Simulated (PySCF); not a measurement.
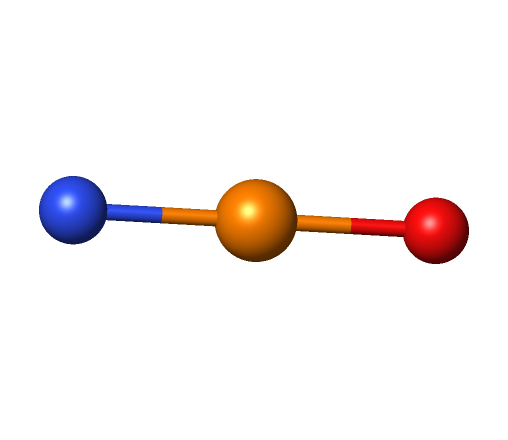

A ball-and-stick model of a molecule. Colours: phosphorus orange, oxygen red, nitrogen blue.

Identify the structure.

It has 3 atoms: 1 phosphorus, 1 nitrogen and 1 oxygen (PNO). This geometry has C∞v symmetry. All atoms lie on one line. Coordination: 1 P linear.

The parts below concern this one geometry. Atoms keep their numbers from picture to picture. Computed geometry: PBE0/def2-TZVP optimisation.

**Shape**

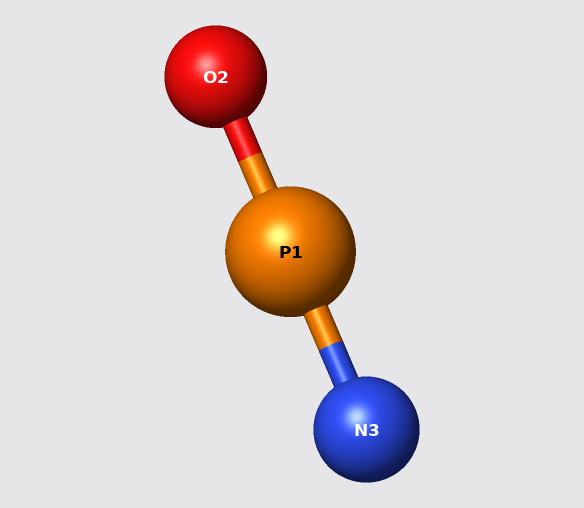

Atoms carry their numbers in the input.

Give the bond lengths.

```tsv
bond	length (Å)
P1–O2	1.460
P1–N3	1.483
```

**Electronic properties**

Level of theory: RKS-based PBE0, P def2-TZVP, O def2-TZVP, N def2-TZVP; non-relativistic; density fitting (PySCF 2.14.0).

What does the calculation give?

- dipole moment: 0.89 D
- HOMO energy (Kohn–Sham orbital): −9.45 eV
- LUMO energy (Kohn–Sham orbital): −3.75 eV
- HOMO–LUMO gap: 5.69 eV
- mean static polarisability: 28.6 bohr³
- ideal-gas entropy at 298 K (rigid rotor, harmonic): 238.0 J/(mol K)
- harmonic zero-point energy: 18.9 kJ/mol

**Charges**

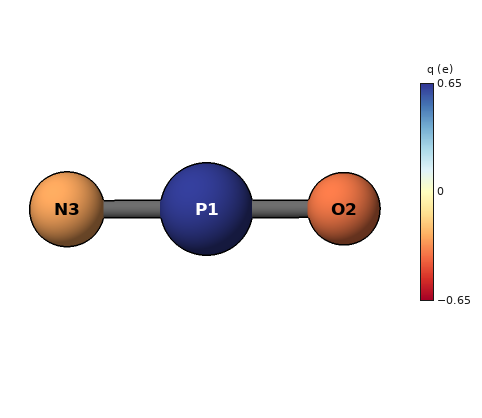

Atoms are coloured by their Mulliken charges. Properties computed with RKS-based PBE0, P def2-TZVP, O def2-TZVP, N def2-TZVP; non-relativistic; density fitting (PySCF 2.14.0).

List the Mulliken charges.

| atom | value (e) |
| --- | --- |
| P1 | 0.63 |
| O2 | −0.36 |
| N3 | −0.27 |

**Thermal motion**

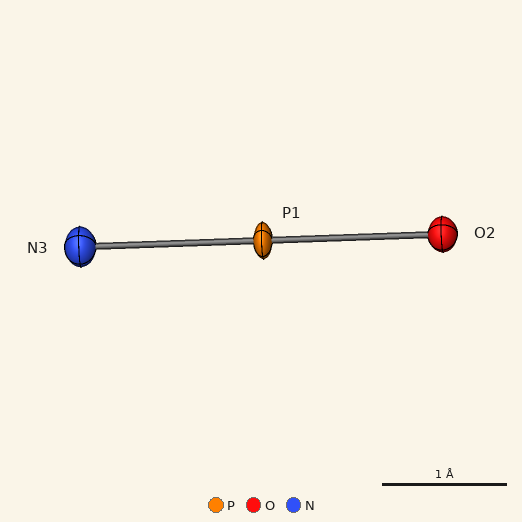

Displacement ellipsoids at the 50 % level, enlarged 3 times, from the internal vibrations of the free molecule (harmonic, no overall translation or rotation; no half-axis is drawn under 0.075 Å). Vibrations computed with RKS-based PBE0, P def2-TZVP, O def2-TZVP, N def2-TZVP; non-relativistic; density fitting (PySCF 2.14.0). Temperature: 100 K.

Give the displacement parameters, one line for each set of equivalent atoms.

```csv
atom,U_eq (Å²),rms amplitudes (Å)
P1,0.00076,"0.013, 0.033, 0.033"
O2,0.00089,"0.026, 0.032, 0.032"
N3,0.0011,"0.027, 0.036, 0.036"
```

Mulliken values depend strongly on the basis set and can even reverse the polarity of a bond.

The PySCF run behind this (3 atoms in its input) needed 22 s on 2 threads of Arm Neoverse N1. The host was shared with other jobs.
